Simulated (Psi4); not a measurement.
# M06-L/6-31+G(d,p) (spherical functions, sweep point 5) run of C3H2O (propiolaldehyde)

Aim: the vertical singlet–triplet gap of C3H2O (propiolaldehyde) at M06-L/6-31+G** (spherical functions, sweep point 5), from 2 runs. 

Program for the calculation: Psi4 1.11.

## Step 1: The molecule

C3H2O: 6 atoms, total charge 0, spin state singlet. As SMILES, `C#CC=O`. Geometry: relaxed at PBE0-D4/def2-TZVP.

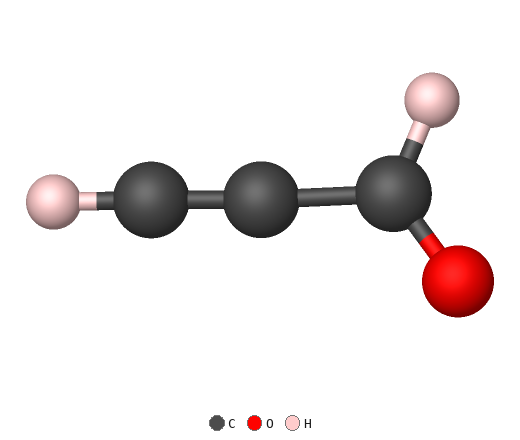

Viewed from a chosen angle; carbon dark grey, oxygen red, hydrogen pink.

## Step 2: The energy at M06-L/6-31+G(d,p) (spherical functions, sweep point 5)

Contents of run.py:

```python
import psi4

psi4.set_memory('1600 MB')
psi4.set_num_threads(1)
psi4.core.set_output_file('output.dat', False)

mol = psi4.geometry("""
0 1
C     -0.362100     1.068300    -1.031800
C     -0.096200     0.205600    -0.238600
C      0.272800    -0.794900     0.734400
O     -0.319100    -1.829900     0.889400
H     -0.613300     1.822400    -1.741500
H      1.160000    -0.535700     1.342000
units angstrom
symmetry c1
""")

options = {'basis': '6-31+G**', 'puream': True, 'scf_type': 'pk', 'dft_radial_points': 99, 'dft_spherical_points': 590}
psi4.set_options(options)

result = psi4.energy('m06-l', molecule=mol)
print('E =', round(result, 9))
```

Launch:

```bash
$ python run.py
```

output.dat:

```text
=> Loading Basis Set <=

    Name: 6-31+G**
    Role: ORBITAL
    Keyword: BASIS

         ---------------------------------------------------------
                                   SCF
                              RKS Reference
                        1 Threads,   1525 MiB Core
         ---------------------------------------------------------

  ==> Geometry <==

    Molecular point group: c1
    Full point group: C1

    Geometry (in Angstrom), charge = 0, multiplicity = 1:

[... 135 lines left out ...]
                        Total Energy        Delta E     RMS |[F,P]|
[... 3 lines left out ...]
   @RKS iter   2:  -190.12374781351770    2.26314e-01   1.21409e-02 DIIS/ADIIS
[... 2 lines left out ...]
   @RKS iter   5:  -190.62927898970378   -6.68769e-03   7.32862e-04 DIIS/ADIIS
[... 2 lines left out ...]
   @RKS iter   8:  -190.63101749724316   -1.26744e-05   9.48684e-06 DIIS
[... 2 lines left out ...]
  Energy and wave function converged.
[... 35 lines left out ...]
    Nuclear Repulsion Energy =             89.2712708243972060
[... 2 lines left out ...]
    DFT Exchange-Correlation Energy =     -25.4928511106448106
[... 2 lines left out ...]
    Total Energy =                       -190.6310178333232273
[... 1 line left out ...]
Computation Completed

Properties will be evaluated at   0.000000,   0.000000,   0.000000 [a0]

Properties computed using the SCF density matrix

 Multipole Moments:

 ------------------------------------------------------------------------------------
     Multipole            Electronic (a.u.)      Nuclear  (a.u.)        Total (a.u.)
 ------------------------------------------------------------------------------------

 L = 1.  Multiply by 2.5417464519 to convert [e a0] to [Debye]
 Dipole X            :         -0.3778893            0.7469126            0.3690233
 Dipole Y            :         -0.9348982            1.9709284            1.0360302
 Dipole Z            :          0.2769499           -0.6274852           -0.3505352
 Magnitude           :                                                    1.1543014

 ------------------------------------------------------------------------------------

	total time  =         33 seconds =       0.55 minutes
```

The script printed:

```text
E = -190.631017833
```

Wall time 35 s (1 thread of Intel Xeon Platinum 8375C at 2.90GHz (Ice Lake), shared host); peak memory 0.9 GiB.

## Step 3: The triplet, same level

Contents of job.py:

```python
import psi4

psi4.set_memory(1600000000)
psi4.set_num_threads(1)
psi4.set_output_file('c3h2o.out', False)

geom = psi4.geometry("""
0 3
C     -0.362100     1.068300    -1.031800
C     -0.096200     0.205600    -0.238600
C      0.272800    -0.794900     0.734400
O     -0.319100    -1.829900     0.889400
H     -0.613300     1.822400    -1.741500
H      1.160000    -0.535700     1.342000
units angstrom
symmetry c1
""")

options = {'basis': '6-31+G**', 'reference': 'uks', 'puream': True, 'scf_type': 'pk', 'dft_radial_points': 99, 'dft_spherical_points': 590, 'maxiter': 150}
psi4.set_options(options)

energy_value = psi4.energy("m06-l", molecule=geom)
print(f'm06-l energy: {energy_value:.10f} Eh')
```

Launch:

```bash
$ python job.py
```

c3h2o.out:

```text
Psi4 1.11 release

   => Loading Basis Set <=

    Name: 6-31+G**
    Role: ORBITAL
    Keyword: BASIS

         ---------------------------------------------------------
                                   SCF
                              UKS Reference
                        1 Threads,   1525 MiB Core
         ---------------------------------------------------------

  ==> Geometry <==

    Molecular point group: c1
    Full point group: C1

    Geometry (in Angstrom), charge = 0, multiplicity = 3:

[... 135 lines left out ...]
                        Total Energy        Delta E     RMS |[F,P]|
[... 4 lines left out ...]
   @UKS iter   3:  -190.28942133665493   -1.66886e+00   7.36725e-03 DIIS/ADIIS
[... 3 lines left out ...]
   @UKS iter   7:  -190.50949551951069   -1.14069e-03   2.01495e-04 DIIS/ADIIS
[... 3 lines left out ...]
   @UKS iter  11:  -190.50969361754395   -9.26500e-07   2.12768e-06 DIIS
[... 11 lines left out ...]
   @S^2 Expected:                2.000000000E+00
[... 40 lines left out ...]
    Final Occupation by Irrep:
[... 12 lines left out ...]
    Two-Electron Energy =                 179.5393353557299747
[... 3 lines left out ...]
    Total Energy =                       -190.5096936926865396
[... 1 line left out ...]
  UHF NO Occupations:
  HONO-2 :   13  A 1.9976489
  HONO-1 :   14  A 1.0000000
  HONO-0 :   15  A 1.0000000
  LUNO+0 :   16  A 0.0023511
  LUNO+1 :   17  A 0.0008768
  LUNO+2 :   18  A 0.0007811
  LUNO+3 :   19  A 0.0007188

Computation Completed

Properties will be evaluated at   0.000000,   0.000000,   0.000000 [a0]

Properties computed using the SCF density matrix

 Multipole Moments:

 ------------------------------------------------------------------------------------
     Multipole            Electronic (a.u.)      Nuclear  (a.u.)        Total (a.u.)
 ------------------------------------------------------------------------------------

 L = 1.  Multiply by 2.5417464519 to convert [e a0] to [Debye]
 Dipole X            :         -0.3774754            0.7469126            0.3694372
 Dipole Y            :         -1.7186735            1.9709284            0.2522549
 Dipole Z            :          0.7867565           -0.6274852            0.1592713
 Magnitude           :                                                    0.4748513

 ------------------------------------------------------------------------------------

	total time  =         50 seconds =       0.83 minutes
```

On the terminal:

```text
m06-l energy: -190.5096936927 Eh
```

Run time: 52 s. Hardware: 1 thread of Intel Xeon Platinum 8375C at 2.90GHz (Ice Lake), shared host; peak memory 0.9 GiB.

## Step 4: What came out

At M06-L/6-31+G** (spherical functions, sweep point 5):

```
                                        quantity          value
                           singlet: total energy  -190.63102 Eh
                          singlet: dipole moment         2.93 D
                            singlet: HOMO energy       -6.84 eV
                            singlet: LUMO energy       -2.97 eV
                          singlet: HOMO–LUMO gap        3.87 eV
                           triplet: total energy  -190.50969 Eh
                          triplet: dipole moment         1.21 D
     triplet: HOMO energy (highest over α and β)       -3.89 eV
                                   triplet: ⟨S²⟩          2.011
vertical energy of the triplet above the singlet       3.301 eV
```

**Reading.** At this shape the triplet lies 3.30 eV (319 kJ/mol) above the singlet.
